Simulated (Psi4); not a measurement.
**C4H6 (2-butyne): revPBE/cc-pVDZ**

What is the energy change on altering one bond length of C4H6 (2-butyne) at revPBE/cc-pVDZ? 

The calculation is run with Psi4 1.11.

1 further run of the same task is left out (set aside as unsound or not needed).

### Step 1. The structure to begin with

C4H6: 10 atoms, total charge 0, spin state singlet. As SMILES, `CC#CC`. The coordinates come from a PBE0-D4/def2-TZVP relaxation.

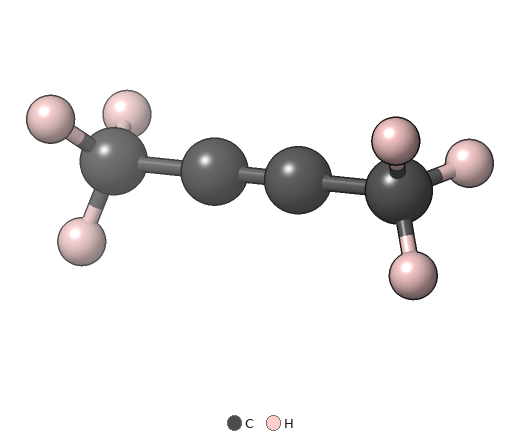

The structure, seen from a chosen angle (carbon dark grey, hydrogen pink).

### Step 2. A single-point energy at revPBE/cc-pVDZ

The input, c4h6.in:

```
memory 1600 MB

molecule {
  0 1
  C     -0.988400     1.211300    -1.318100
  C     -0.283900     0.351000    -0.385600
  C      0.299800    -0.361500     0.386500
  C      1.005100    -1.221500     1.318700
  H     -1.555600     0.623200    -2.044200
  H     -1.691300     1.865400    -0.795800
  H     -0.291300     1.844700    -1.872600
  H      2.083000    -1.195200     1.139600
  H      0.830200    -0.909200     2.351500
  H      0.675500    -2.259300     1.223000
  symmetry c1
  no_reorient
  no_com
}

set {
  puream true
  e_convergence 1e-09
  d_convergence 1e-08
  scf_type pk
  dft_radial_points 99
  dft_spherical_points 590
}

energy_value, wavefunction = energy('revpbe/cc-pVDZ', return_wfn=True)
```

Command:

```sh
$ psi4 -i c4h6.in -o c4h6.out -n 1
```

c4h6.out:

```text
[...]
  Running in c1 symmetry.
[...]
  Nuclear repulsion =  100.368215738223157
[...]
  Multiplicity = 1
[...]
  Nalpha       = 15
  Nbeta        = 15
[...]
    Number of basis functions: 86
[...]
   @RKS iter   1:  -155.48501836304189   -1.61900e-01   1.00906e-02 DIIS/ADIIS
[...]
   @RKS iter  10:  -155.93642808317026   -5.51381e-12   2.72073e-09 DIIS
[...]
    Orbital Energies [Eh]
    ---------------------
    Doubly Occupied:
       1A     -9.919542     2A     -9.919519     3A     -9.885892
       4A     -9.883866     5A     -0.706607     6A     -0.673112
       7A     -0.596289     8A     -0.425151     9A     -0.380521
      10A     -0.378786    11A     -0.378769    12A     -0.367286
      13A     -0.367267    14A     -0.208380    15A     -0.208378
[...]
  @RKS Final Energy:  -155.93642808317026
   => Energetics <=
    Nuclear Repulsion Energy =            100.3682157382231566
    One-Electron Energy =                -406.7623030509541877
    Two-Electron Energy =                 174.3273860935267976
    DFT Exchange-Correlation Energy =     -23.8697268639660507
    Empirical Dispersion Energy =           0.0000000000000000
    VV10 Nonlocal Energy =                  0.0000000000000000
    Total Energy =                       -155.9364280831702558
[...]
 Multipole Moments:
 ------------------------------------------------------------------------------------
     Multipole            Electronic (a.u.)      Nuclear  (a.u.)        Total (a.u.)
 ------------------------------------------------------------------------------------
 L = 1.  Multiply by 2.5417464519 to convert [e a0] to [Debye]
 Dipole X            :         -0.4647589            0.4650616            0.0003027
 Dipole Y            :          0.2922772           -0.2921517            0.0001255
 Dipole Z            :         -0.0199630            0.0198421           -0.0001209
 Magnitude           :                                                    0.0003493
[...]
```

It took 20 s on 1 thread of Intel Xeon Platinum 8488C (Sapphire Rapids), shared host; peak memory 0.92 GiB.

### Step 3. The distorted shape: energy and gradient at revPBE/cc-pVDZ

The input, input.in:

```
memory 1600 MB

molecule m {
  0 1
  C     -1.833776     2.243631    -2.437069
  C     -0.283900     0.351000    -0.385600
  C      0.299800    -0.361500     0.386500
  C      1.005100    -1.221500     1.318700
  H     -2.400976     1.655531    -3.163169
  H     -2.536676     2.897731    -1.914769
  H     -1.136676     2.877031    -2.991569
  H      2.083000    -1.195200     1.139600
  H      0.830200    -0.909200     2.351500
  H      0.675500    -2.259300     1.223000
  symmetry c1
  no_reorient
  no_com
}

set {
  puream               true
  e_convergence        1e-09
  d_convergence        1e-08
  scf_type             pk
  dft_radial_points    99
  dft_spherical_points 590
}

e_tot, wfn = gradient("revpbe/cc-pVDZ", return_wfn=True)
oeprop(wfn, "MULLIKEN_CHARGES", "QUADRUPOLE", "DIPOLE", title="REVPBE")
```

Command:

```sh
$ psi4 -n 1 input.in input.out
```

input.out, shortened:

```text
[...]
  Running in c1 symmetry.
[...]
  Nuclear repulsion =   84.645854054160026
[...]
  Multiplicity = 1
[...]
  Nalpha       = 15
  Nbeta        = 15
[...]
    Number of basis functions: 86
[...]
   @RKS iter   1:  -155.13891013620028   -3.03559e-01   9.94302e-03 ADIIS/DIIS
[...]
   @RKS iter  22:  -155.71730645520256   -9.94760e-13   9.56103e-10 DIIS
[...]
    Orbital Energies [Eh]
    ---------------------
    Doubly Occupied:
       1A     -9.994059     2A     -9.915274     3A     -9.898046
       4A     -9.880398     5A     -0.688713     6A     -0.655690
       7A     -0.606443     8A     -0.403978     9A     -0.390646
      10A     -0.390627    11A     -0.367892    12A     -0.367871
      13A     -0.253195    14A     -0.205588    15A     -0.205587
[...]
  @RKS Final Energy:  -155.71730645520256
   => Energetics <=
    Nuclear Repulsion Energy =             84.6458540541600257
    One-Electron Energy =                -375.1684047242859492
    Two-Electron Energy =                 158.4568975613113366
    DFT Exchange-Correlation Energy =     -23.6516533463879419
    Empirical Dispersion Energy =           0.0000000000000000
    VV10 Nonlocal Energy =                  0.0000000000000000
    Total Energy =                       -155.7173064552025608
[...]
  -Total Gradient:
     Atom            X                  Y                   Z
    ------   -----------------  -----------------  -----------------
       1        0.011121181678    -0.013489026219     0.014669296692
       2        0.046822318183    -0.057160429876     0.061943113174
       3       -0.024619080426     0.030044744367    -0.032555479478
       4        0.000112004601    -0.000061493841     0.000061595679
       5       -0.002476431706     0.024865201799    -0.003694640285
       6       -0.000145263197     0.003659151379    -0.025005465665
       7       -0.024080654638     0.003996805660    -0.006596097238
       8       -0.011232298859     0.000102834926     0.001425638313
       9        0.001473050626    -0.002794853355    -0.010824258694
      10        0.003025429793     0.010837274413     0.000576674146
[...]
 Multipole Moments:
[...]
```

It took 38 s on 1 thread of Intel Xeon Platinum 8488C (Sapphire Rapids), shared host; peak memory 0.87 GiB.

### Step 4. What came out

At revPBE/cc-pVDZ:

| quantity | value |
| --- | --- |
| first shape: total energy | -155.93643 Eh |
| first shape: dipole moment | 0.00 D |
| first shape: HOMO energy | -5.67 eV |
| first shape: LUMO energy | 0.96 eV |
| first shape: HOMO–LUMO gap | 6.63 eV |
| distorted shape: total energy | -155.71731 Eh |
| distorted shape: dipole moment | 2.37 D |
| distorted shape: HOMO energy | -5.59 eV |
| distorted shape: LUMO energy | -5.51 eV |
| distorted shape: HOMO–LUMO gap | 0.08 eV |
| distorted shape: largest force on an atom | 4.958 eV/Å |
| energy change with the C1–C2 bond stretched from 1.451 to 3.193 Å | 5.963 eV |

What this shows: One bond (distorted shape) is far stretched, which a spin-restricted single reference describes badly; a broken-symmetry solution may lie lower. With the C1–C2 bond stretched from 1.451 to 3.193 Å the energy rises by 5.96 eV (138 kcal/mol). The first shape isn't relaxed at this level, so the change isn't measured from a minimum. A restricted reference can't describe the breaking bond well at this length.
